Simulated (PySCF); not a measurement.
**One shape, several levels: B2H2Cl2F2 (SMILES F[BH-]1[Cl+][BH-](F)[Cl+]1)**

Wanted: a comparison of 6 runs (HF/STO-3G, HF/3-21G, HF/def2-SVP, B3LYP/6-31G, MP2/pcseg-1, CCSD(T)/pcseg-1) of B2H2Cl2F2. Input form: a Python script.

The calculation is run with PySCF 2.14.0.

### Step 1. Starting point

The species is B2H2Cl2F2 (8 atoms), meant as a singlet with charge 0. SMILES: `F[BH-]1[Cl+][BH-](F)[Cl+]1`. Geometry: relaxed at GFN2-xTB.

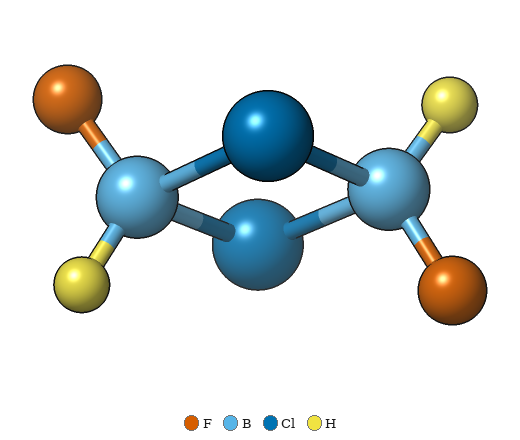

The structure, seen from a chosen angle (fluorine orange, boron blue, chlorine blue, hydrogen yellow).

### Step 2. Energy and forces at HF/STO-3G (run 1)

Contents of calc.py:

```python
# F[BH-]1[Cl+][BH-](F)[Cl+]1
from pyscf import gto

mol = gto.M(
    atom='''
F      2.121104    -2.466735     2.804372
B      2.145708    -0.523624     1.193041
Cl     0.724578    -1.589713    -1.995456
B     -2.139907     0.526005    -1.191246
F     -2.254519     2.441715    -2.829978
Cl    -0.659628     1.687979     1.935817
H      4.067957     0.562061     0.962834
H     -4.005293    -0.637688    -0.879384
''',
    basis='sto-3g',
    spin=0,
    verbose=4,
    max_memory=1860,
    unit='bohr',
    charge=0,
)

hf = mol.RHF()
hf.conv_tol = 1e-10
hf.kernel()
if not hf.converged:
    hf = hf.newton().run(hf.mo_coeff, hf.mo_occ)

e_final = hf.e_tot
print('E = %.10f Eh' % e_final)
grad = hf.nuc_grad_method().kernel()
hf.analyze()
```

Command:

```bash
$ OMP_NUM_THREADS=1 python calc.py
```

Output:

```text
PySCF version 2.14.0

[... 74 lines left out ...]
Total Energy =                       -1155.310954853137900
[... 10 lines left out ...]
MO #4   energy= -25.9665530392245  occ= 2
[... 8 lines left out ...]
MO #13  energy= -7.55468842697744  occ= 2
[... 8 lines left out ...]
MO #22  energy= -0.616885721014288 occ= 2
[... 8 lines left out ...]
MO #31  energy= -0.439669822350476 occ= 2
[... 8 lines left out ...]
MO #40  energy= 0.728545630105859  occ= 0
[... 51 lines left out ...]
Dipole moment(X, Y, Z, Debye):  0.01666,  0.00215,  0.01203
```

It took 2.7 s on 1 thread of Intel Xeon at 2.70GHz, shared host; peak memory 0.12 GiB.

### Step 3. Energy and forces at HF/3-21G (run 2)

Contents of run.py:

```python
from pyscf import gto

mol = gto.M(
    atom='''
F      2.121104    -2.466735     2.804372
B      2.145708    -0.523624     1.193041
Cl     0.724578    -1.589713    -1.995456
B     -2.139907     0.526005    -1.191246
F     -2.254519     2.441715    -2.829978
Cl    -0.659628     1.687979     1.935817
H      4.067957     0.562061     0.962834
H     -4.005293    -0.637688    -0.879384
''',
    charge=0,
    max_memory=1860,
    verbose=4,
    unit='bohr',
    spin=0,
    basis='3-21g',
)

mf = mol.RHF()
mf.conv_tol = 1e-10
mf.kernel()
if not mf.converged:
    mf = mf.newton().run(mf.mo_coeff, mf.mo_occ)

energy = mf.e_tot
print('Final energy', energy)
grad = mf.nuc_grad_method().kernel()
dip = mf.dip_moment()
pop, q = mf.mulliken_pop()
```

Command:

```bash
$ OMP_NUM_THREADS=1 python run.py
```

Output:

```text
PySCF version 2.14.0

[... 62 lines left out ...]
converged SCF energy = -1162.77708737133
Final energy -1162.7770873713318
[... 11 lines left out ...]
Dipole moment(X, Y, Z, Debye):  0.05249,  0.00959,  0.01939
[... 75 lines left out ...]
charge of    7H =      0.02480
```

It took 2.8 s on 1 thread of Intel Xeon at 2.70GHz, shared host; peak memory 0.14 GiB.

Runs 3 to 5 aren't shown in full; the table further down has their settings and results.

### Step 4. A single-point energy at CCSD(T)/pcseg-1 (run 6)

Contents of start.xyz:

```xyz
8
B2Cl2F2H2
F      1.122440    -1.305340     1.484010
B      1.135460    -0.277090     0.631330
Cl     0.383430    -0.841240    -1.055950
B     -1.132390     0.278350    -0.630380
F     -1.193040     1.292100    -1.497560
Cl    -0.349060     0.893240     1.024390
H      2.152670     0.297430     0.509510
H     -2.119510    -0.337450    -0.465350
```

Contents of job.py:

```python
from pyscf import gto, cc

mol = gto.M(
    atom='start.xyz',
    max_memory=1860,
    basis='pcseg-1',
    spin=0,
    verbose=4,
)

hf = mol.RHF()
hf.conv_tol = 1e-10
hf.kernel()
if not hf.converged:
    hf = hf.newton().run(hf.mo_coeff, hf.mo_occ)

mycc = cc.CCSD(hf, frozen=14)
mycc.kernel()
e_t = mycc.ccsd_t()
energy = mycc.e_tot + e_t
print('E(%s) = %.9f' % ('CCSD(T)', energy))
hf.analyze()
```

Command:

```bash
$ OMP_NUM_THREADS=1 python job.py
```

Output:

```text
PySCF version 2.14.0

[... 106 lines left out ...]
MO #7   energy= -8.07140257259968  occ= 2
[... 18 lines left out ...]
MO #26  energy= -0.682404387275057 occ= 2
[... 18 lines left out ...]
MO #45  energy= 0.450845422117486  occ= 0
[... 18 lines left out ...]
MO #64  energy= 1.04827735705065   occ= 0
[... 18 lines left out ...]
MO #83  energy= 2.12195968149647   occ= 0
[... 18 lines left out ...]
MO #102 energy= 3.81693340377848   occ= 0
[... 113 lines left out ...]
Dipole moment(X, Y, Z, Debye):  0.06802,  0.02890,  0.00927
```

It took 70 s on 1 thread of Intel Xeon at 2.70GHz, shared host; peak memory 0.74 GiB.

### Step 5. All runs side by side

```csv
run,level,integration grid,frozen core orbitals,task,energy (Eh),dipole moment (D) of the reference,HOMO energy (eV),LUMO energy (eV),wall time
1,HF/STO-3G,–,–,gradient,-1155.310955,0.02,-11.14,8.07,2.7 s
2,HF/3-21G,–,–,gradient,-1162.777087,0.06,-13.29,3.57,2.8 s
3,HF/def2-SVP,–,–,gradient,-1168.074015,0.08,-12.96,4.33,14 s
4,B3LYP/6-31G,5,–,gradient,-1171.016894,0.06,-9.33,-0.54,29 s
5,MP2/pcseg-1,–,14,gradient,-1169.222123,0.07,-13.10,3.11,32 s
6,CCSD(T)/pcseg-1,–,14,energy,-1169.275356,0.07,-13.10,3.11,70 s
```

### Step 6. Summary of results

| quantity | value |
| --- | --- |
| run 6: total energy | -1169.27536 Eh |
| run 6: dipole moment (Hartree–Fock density) | 0.07 D |
| run 6: HOMO energy (Hartree–Fock orbitals) | -13.10 eV |
| run 6: LUMO energy (Hartree–Fock orbitals) | 3.11 eV |
| run 6: HOMO–LUMO gap (Hartree–Fock orbitals) | 16.21 eV |
| run 6: correlation energy (14 core orbitals frozen) | -865.4 mEh |
| run 6: (T) correction | -19.29 mEh |
| run 6: T1 diagnostic | 0.012 |

Among the runs that give it from their own density at one geometry, the dipole moment runs from 0.02 D (HF/STO-3G) to 0.08 D (HF/def2-SVP). Among the like runs compared (one geometry, species and surroundings), the HOMO–LUMO gap runs from 8.78 eV (B3LYP/6-31G) to 19.22 eV (HF/STO-3G). The two ends differ in method and basis. In run 1 the basis is minimal, so dipoles, gaps and forces are rough. All runs together took 2.5 min, the longest 70 s.
